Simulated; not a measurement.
**CH₆OSi···HCl: density, localisation and related maps**

The calculation's input:

```
crystal:
  periodic: [false, false, false]
  atoms:
    - {symbol: Si, position_ang: [-1.229887, 0.927479, 0.002795]}
    - {symbol: Cl, position_ang: [2.948717, 0.969429, -1.046297]}
    - {symbol: H, position_ang: [-2.263253, 0.258256, -0.830625]}
    - {symbol: H, position_ang: [-1.713235, 0.988586, 1.407390]}
    - {symbol: H, position_ang: [-0.914653, 2.276039, -0.514390]}
    - {symbol: H, position_ang: [1.741282, 0.670555, -0.647943]}
    - {symbol: O, position_ang: [0.190202, 0.077096, -0.069264]}
    - {symbol: C, position_ang: [0.282446, -1.274900, 0.345174]}
    - {symbol: H, position_ang: [-0.384800, -1.911133, -0.244457]}
    - {symbol: H, position_ang: [1.310444, -1.604977, 0.191922]}
    - {symbol: H, position_ang: [0.032737, -1.376530, 1.405795]}
basis:
  gaussian: {orbitals: def2-TZVPP}
hamiltonian: {xc: pbe0, dispersion: d4}
output: {orbitals: {seedname: orbitals}}
```

Run with:

```sh
dft run in.yaml --threads 4 --pin off --events-out ev --progress --plain --max-ram 9574MiB
```

The product side of a reaction path; geometry: PBE0-D4/def2-TZVP.

Theory: RKS PBE0-D4/def2-TZVPP.

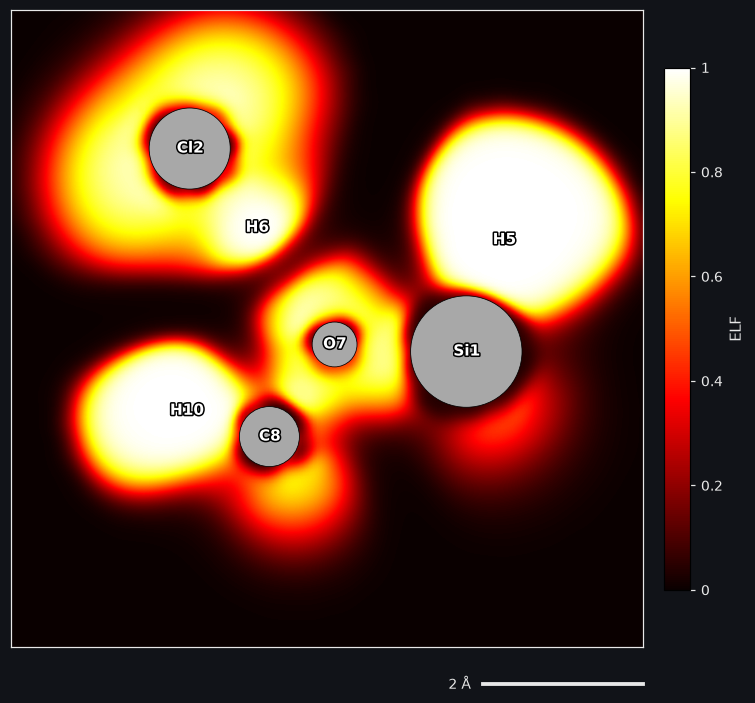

Figure 1. ELF on the plane of atoms O7, C8 and H10. Grey discs cover the atomic cores.

Question: What does the map show?

Answer: The plane passes through Si, Cl, H, O and C nuclei.
O7···H6 (1.76 Å): the ELF dips to about 0.20 between them.
C–O (1.42 Å): the ELF peaks at about 0.90 between the atoms (a polar covalent bond).
Si–O (1.66 Å): the ELF peaks at about 0.85 between the atoms; a shared but strongly polarised pair.
C–H (1.09 Å): the ELF climbs to about 1 towards the hydrogen, as it does in any bond to H; a covalent bond by its length.
Cl–H (1.31 Å): the ELF climbs to about 1 towards the hydrogen; an ordinary covalent bond to hydrogen.
The ELF also peaks beside Cl2, away from the bonds: lone-pair regions.

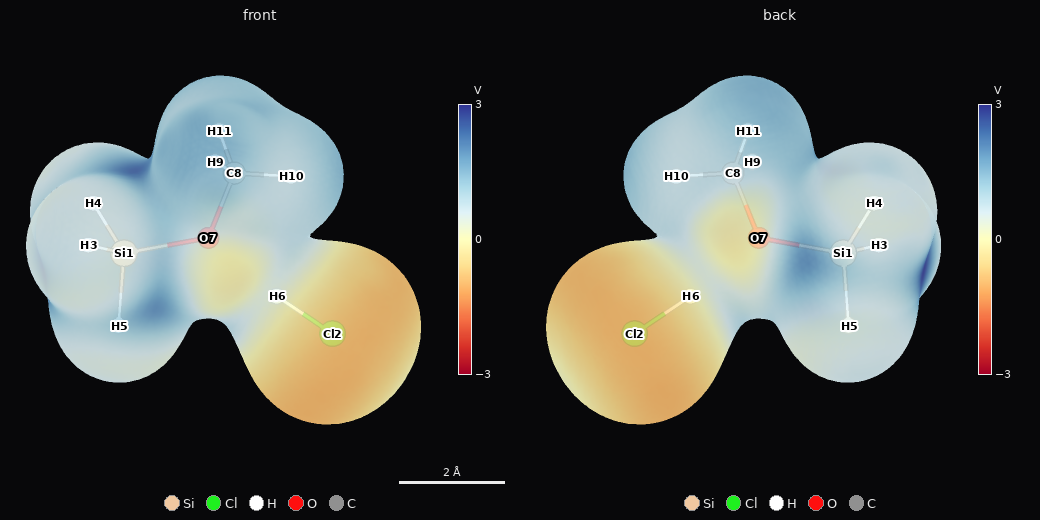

Figure 2. The electrostatic potential painted on the density surface at 0.004 e/bohr³, seen from the front and from behind; the colour scale runs from red (negative) to blue (positive).

Question: Which sites attract a positive test charge, and which a negative one?

Answer: A positive charge is drawn to the negative regions and a negative charge to the positive ones. The most negative region (about −1.0 V, or −23 kcal/mol for a unit charge) lies over Cl2, the most positive (about +2.5 V, or +58 kcal/mol for a unit charge) over Si1.

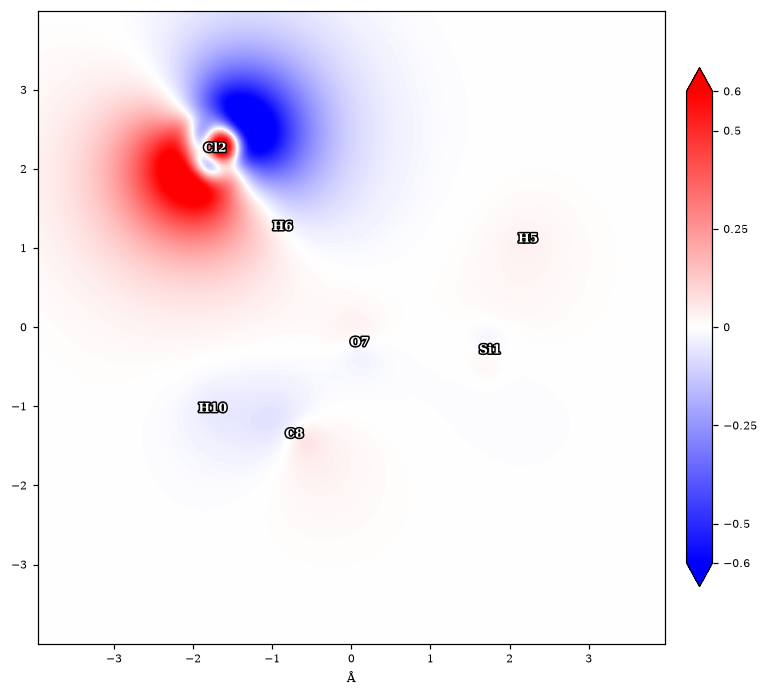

Figure 3. The HOMO−1 on the plane of atoms H5, Si1 and O7 (values in Å⁻³ᐟ²; the overall sign is arbitrary).

Question: What is the character of this orbital?

Answer: By Hirshfeld shares it lies mainly on Cl2 (about 95 %); largely a lone pair of Cl2. Its energy is −8.65 eV.

Run time: a run of the PBE0-D4/def2-TZVPP calculation behind this (11 atoms in its input) needed 3.6 s on 4 threads of Arm Neoverse V2. The host was shared with other jobs. The program was a development build.
